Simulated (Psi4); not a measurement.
# SiNH3F− (SMILES N[SiH-]F) at FNO-MP4/6-311G (Cholesky decomposition, occ tolerance 3e-05)

What is the energy change on altering one bond length of SiNH3F− at FNO-MP4/6-311G (Cholesky decomposition, occ tolerance 3e-05)? 

The calculation is run with Psi4 1.11.

4 further runs of the same task are left out: 4 set aside as unsound or not needed.

## (1) The system as given

SiNH3F− has 6 atoms, charge -1, and is taken as a singlet. SMILES: `N[SiH-]F`. The shape is that of a GFN2-xTB optimisation. This is one conformer, not always the lowest.

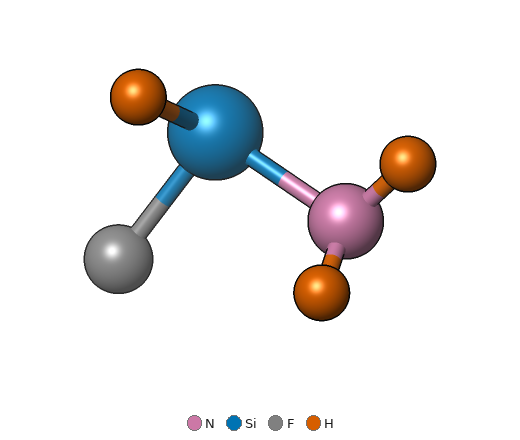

Viewed from a chosen angle; nitrogen pink, silicon blue, fluorine grey, hydrogen orange.

## (2) A single-point energy at FNO-MP4/6-311G (Cholesky decomposition, occ tolerance 3e-05)

File calc.inp:

```
memory 1600 MB

molecule {
  -1 1
  N
  Si 1 1.786114
  F 2 1.718744 1 97.35671
  H 1 1.014212 2 111.26174 3 -166.81136
  H 1 1.021486 4 107.09902 2 -126.79726
  H 2 1.559796 3 93.08138 1 -103.38432
  no_reorient
  no_com
}

set globals {
  basis         6-311G
  scf_type      cd
  freeze_core   true
  occ_tolerance 3e-05
}

result, w = energy("fno-mp4", return_wfn=True)
```

Run with:

```console
$ psi4 calc.inp calc.out -n 1
```

calc.out:

```text
Psi4 1.11 release

   => Loading Basis Set <=

    Name: 6-311G
    Role: ORBITAL
    Keyword: BASIS

         ---------------------------------------------------------
                                   SCF
                              RHF Reference
                        1 Threads,   1525 MiB Core
         ---------------------------------------------------------

  ==> Geometry <==

    Molecular point group: c1
    Full point group: C1

    Geometry (in Angstrom), charge = -1, multiplicity = 1:

       Center              X                  Y                   Z               Mass
    ------------   -----------------  -----------------  -----------------  -----------------
         N           -0.037474702342     0.499818501231    -1.397207701657    14.003074004430
         SI          -0.037474702342     0.499818501231     0.388906298343    27.976926534650
         F           -0.037474702342    -1.204777126827     0.608985107729    18.998403162730
         H            0.178175115050     1.420066856059    -1.764990385642     1.007825032230
         H            0.611467719231    -0.157548657676    -1.833299205896     1.007825032230
         H            1.477762176432     0.629140139723     0.735744411353     1.007825032230

  Running in c1 symmetry.

  Rotational constants: A =      0.65943  B =      0.25543  C =      0.19547 [cm^-1]
  Rotational constants: A =  19769.29455  B =   7657.71617  C =   5859.96534 [MHz]
  Nuclear repulsion =  105.937441911409834

  Charge       = -1
  Multiplicity = 1
  Electrons    = 34
  Nalpha       = 17
  Nbeta        = 17

  ==> Algorithm <==

  SCF Algorithm Type is CD.
  DIIS enabled.
  MOM disabled.
  Fractional occupation disabled.
  Guess Type is SAD.
  Energy threshold   = 1.00e-08
  Density threshold  = 1.00e-08
  Integral threshold = 1.00e-12

  ==> Primary Basis <==

  Basis Set: 6-311G
    Blend: 6-311G
    Number of shells: 34
    Number of basis functions: 56
    Number of Cartesian functions: 56
    Spherical Harmonics?: true
    Max angular momentum: 1

  ==> Integral Setup <==

  ==> CDJK: Cholesky-decomposed J/K Matrices <==

    J tasked:                     Yes
    K tasked:                     Yes
    wK tasked:                     No
    Integrals threads:              1
    Memory [MiB]:                1144
    Algorithm:                   Core
    Integral Cache:              NONE
    Schwarz Cutoff:             1E-12
    Cholesky tolerance:      1.00E-04
    No. Cholesky vectors:         223

  Minimum eigenvalue in the overlap matrix is 1.4928815377E-02.
  Reciprocal condition number of the overlap matrix is 2.8260007558E-03.
    Using symmetric orthogonalization.

  ==> Pre-Iterations <==

  SCF Guess: Superposition of Atomic Densities via on-the-fly atomic UHF (no occupation information).

   -------------------------
    Irrep   Nso     Nmo
   -------------------------
     A         56      56
   -------------------------
    Total      56      56
   -------------------------

  ==> Iterations <==

                        Total Energy        Delta E     RMS |[F,P]|

   @RHF iter SAD:  -443.60847935335306   -4.43608e+02   0.00000e+00
   @RHF iter   1:  -444.42967216669342   -8.21193e-01   1.05655e-02 DIIS/ADIIS
   @RHF iter   2:  -444.53603776096361   -1.06366e-01   6.38133e-03 DIIS/ADIIS
   @RHF iter   3:  -444.58006638062011   -4.40286e-02   6.03386e-04 DIIS/ADIIS
   @RHF iter   4:  -444.58081570801107   -7.49327e-04   1.49768e-04 DIIS/ADIIS
   @RHF iter   5:  -444.58086402905855   -4.83210e-05   3.04111e-05 DIIS
   @RHF iter   6:  -444.58086772761374   -3.69856e-06   9.53294e-06 DIIS
   @RHF iter   7:  -444.58086804059263   -3.12979e-07   4.29365e-06 DIIS
   @RHF iter   8:  -444.58086809716332   -5.65707e-08   1.05529e-06 DIIS
   @RHF iter   9:  -444.58086810262586   -5.46254e-09   2.07467e-07 DIIS
   @RHF iter  10:  -444.58086810290064   -2.74781e-10   4.52791e-08 DIIS
   @RHF iter  11:  -444.58086810291479   -1.41540e-11   9.96064e-09 DIIS
  Energy and wave function converged.

  ==> Post-Iterations <==

    Orbital Energies [Eh]
    ---------------------

    Doubly Occupied:

       1A    -68.579957     2A    -25.998292     3A    -15.331525
       4A     -5.923521     5A     -4.028691     6A     -4.027844
       7A     -4.026602     8A     -1.300537     9A     -0.935224
      10A     -0.495959    11A     -0.445960    12A     -0.396022
      13A     -0.391086    14A     -0.354130    15A     -0.288889
      16A     -0.202397    17A     -0.067712

    Virtual:

      18A      0.310145    19A      0.329929    20A      0.369216
      21A      0.383862    22A      0.403092    23A      0.461835
      24A      0.583806    25A      0.633433    26A      0.676476
      27A      0.728442    28A      0.753870    29A      0.830873
      30A      1.055317    31A      1.148670    32A      1.169359
      33A      1.429774    34A      1.490904    35A      1.541838
      36A      1.559204    37A      1.601238    38A      1.607211
      39A      1.667558    40A      2.097510    41A      2.719177
      42A      2.789545    43A      2.910172    44A      4.403089
      45A      4.546722    46A      4.635283    47A      6.075165
      48A      6.960127    49A      6.987668    50A      7.046162
      51A     12.323318    52A     12.341803    53A     12.367426
      54A     36.924649    55A     68.945316    56A    143.818246

    Final Occupation by Irrep:
              A
    DOCC [    17 ]
    NA   [    17 ]
    NB   [    17 ]

  @RHF Final Energy:  -444.58086810291479

   => Energetics <=

    Nuclear Repulsion Energy =            105.9374419114098345
    One-Electron Energy =                -835.4479232287955028
    Two-Electron Energy =                 284.9296132144709190
    Total Energy =                       -444.5808681029147920

Computation Completed

Properties will be evaluated at   0.000000,   0.000000,   0.000000 [a0]

Properties computed using the SCF density matrix

 Multipole Moments:

 ------------------------------------------------------------------------------------
     Multipole            Electronic (a.u.)      Nuclear  (a.u.)        Total (a.u.)
 ------------------------------------------------------------------------------------

 L = 1.  Multiply by 2.5417464519 to convert [e a0] to [Debye]
 Dipole X            :         -1.6615378            2.1602668            0.4987290
 Dipole Y            :         -2.7958571            2.9193485            0.1234915
 Dipole Z            :          2.3585703           -3.2455006           -0.8869303
 Magnitude           :                                                    1.0250005

 ------------------------------------------------------------------------------------

	total time  =          0 seconds =       0.00 minutes
 MINTS: Wrapper to libmints.

   Calculation information:
      Number of threads:                 1
      Number of atoms:                   6
      Number of AO shells:              34
      Number of SO shells:              34
      Number of primitives:             69
      Number of atomic orbitals:        56
      Number of basis functions:        56

      Number of irreps:                  1
      Integral cutoff                 1.00e-12
      Number of functions per irrep: [  56 ]

 OEINTS: Overlap, kinetic, potential, dipole, and quadrupole integrals
         stored in file 35.

      Computing two-electron integrals...done
      Computed 814040 non-zero two-electron integrals.
        Stored in file 33.

        *******************************************************
        *                                                     *
        *               Frozen Natural Orbitals               *
        *                                                     *
        *******************************************************

        ==> Transform (OV|OV) integrals <==

	Presorting SO-basis two-electron integrals.
	Sorting File: SO Ints (nn|nn) nbuckets = 1
	Constructing frozen core operators
	Starting first half-transformation.
	Sorting half-transformed integrals.
	First half integral transformation complete.
	Starting second half-transformation.
	Two-electron integral transformation complete.

        ==> Build MP2 amplitudes, OPDM, and NOs <==

        OS MP2 correlation energy:            -0.238479733935
        SS MP2 correlation energy:            -0.075874910349
        MP2 correlation energy:               -0.314354644285
      * MP2 total energy:                   -444.895222747200

        Cutoff for significant NO occupancy: 3.000e-05

        No. virtuals per irrep (original):  [  39 ]
        No. virtuals per irrep (truncated): [  33 ]

        Retaining 33 of 39 virtual orbitals.

	total time  =          0 seconds =       0.00 minutes

        ==> Transform all two-electron integrals <==

	Presorting SO-basis two-electron integrals.
	Sorting File: SO Ints (nn|nn) nbuckets = 1
	Constructing frozen core operators
	Starting first half-transformation.
	Sorting half-transformed integrals.
	First half integral transformation complete.
	Starting second half-transformation.
	Two-electron integral transformation complete.

	total time  =          0 seconds =       0.00 minutes

        **********************************************************
        *                                                        *
        *                   CCSD Integral Sort                   *
        *                                                        *
        **********************************************************

        CC integral sort will use                     14.41 mb

        Number of (ab|cd) temporary files:                2
        Number of (ab|ci) temporary files:                3
        Starting temporary file number:                 270

        Initial sort........done.

        Sort (IJ|KL)........done.
        Sort (IJ|KA) 1/2....done.
        Sort (IJ|KA) 2/2....done.
        Sort (IA|JB)........done.
        Sort (IJ|AB)........done.
        Sort (IA|BC) 1/3....done.
        Sort (IA|BC) 2/3....done.
        Sort (IA|BC) 3/3....done.
        Sort (AB|CD) 1/2....done.
        Sort (AB|CD) 2/2....done.

	total time  =          0 seconds =       0.00 minutes

        *****************************************************
        *                                                   *
        *                        MP4                        *
        *                                                   *
        *****************************************************

  ==> Input parameters <==

        Freeze core orbitals?                 yes
        Use frozen natural orbitals?          yes
        r_convergence:                  1.000e-07
        e_convergence:                  1.000e-06
        Number of DIIS vectors:                 8
        Number of frozen core orbitals:         7
        Number of active occupied orbitals:    10
        Number of active virtual orbitals:     33
        Number of frozen virtual orbitals:      6

  ==> Memory <==

        available memory =                           1525.88 mb
        minimum memory requirements for QCISD =         2.52 mb
        (T) algorithm:                                  1.95 mb (low-memory)
        memory requirements for QCISD(T) =              1.95 mb

  ==> Define tiling <==

        v(ab,cd) diagrams will be evaluated in   1 blocks.
        v(ab,ci) diagrams will be evaluated in   1 blocks over ov2.
        v(ab,ci) diagrams will be evaluated in   1 blocks over ov.

  Allocate cpu memory (     5.26 mb).....done.
  Initialize cpu memory..................done.

  ==> MP4(SDQ) <==

        1st-order doubles amplitudes...............done.
        MP2 energy.................................done.
        MP3 energy.................................done.
        2nd-order singles and doubles amplitudes...done.
        MP4(SD)....................................done.
        MP4(Q).....................................done.

        OS MP2 FNO correction:               -0.000444117000
        SS MP2 FNO correction:               -0.000150612803
        MP2 FNO correction:                  -0.000594729803

        OS MP2 correlation energy:            -0.238479733935
        SS MP2 correlation energy:            -0.075874910349
        MP2 correlation energy:               -0.314354644285
      * MP2 total energy:                   -444.895222747200

        OS MP2.5 correlation energy:          -0.245056970458
        SS MP2.5 correlation energy:          -0.070248348958
        MP2.5 correlation energy:             -0.315305319416
      * MP2.5 total energy:                 -444.896173422331

        OS MP3 correlation energy:            -0.251634206981
        SS MP3 correlation energy:            -0.064621787567
        MP3 correlation energy:               -0.316255994548
      * MP3 total energy:                   -444.897124097462

        OS MP4(SDQ) correlation energy:       -0.265099111991
        SS MP4(SDQ) correlation energy:       -0.064509481342
        MP4(SDQ) correlation energy:          -0.330850586546
      * MP4(SDQ) total energy:              -444.911718689461

	total time  =          0 seconds =       0.00 minutes

        ==> Resort (ov|vv) integrals for low-memory (T) computation <==

        *******************************************************
        *                                                     *
        *                       MP4(T)                        *
        *                                                     *
        *******************************************************

        Using low-memory algorithm.

        num_threads:                      1
        available memory:        1525.88 mb
        memory requirements:        1.95 mb

        Number of abc combinations: 6545

        Computing (T) correction...

        % complete  total time
              10.0         0 s
              20.0         0 s
              30.0         0 s
              40.0         0 s
              50.0         0 s
              60.0         0 s
              70.0         0 s
              80.0         0 s
              90.0         0 s

        MP4(T) correlation energy:              -0.008566082987

        MP4(SDTQ) correlation energy:           -0.339416669533
      * MP4(SDTQ) total energy:               -444.920284772448

	total time  =          0 seconds =       0.00 minutes

    Psi4 run time: 0:00:01.50
```

Wall time 2.2 s (1 thread of Intel Xeon 6975P-C (Granite Rapids), shared host); peak memory 0.27 GiB.

(Continued in part 2 of 2.)
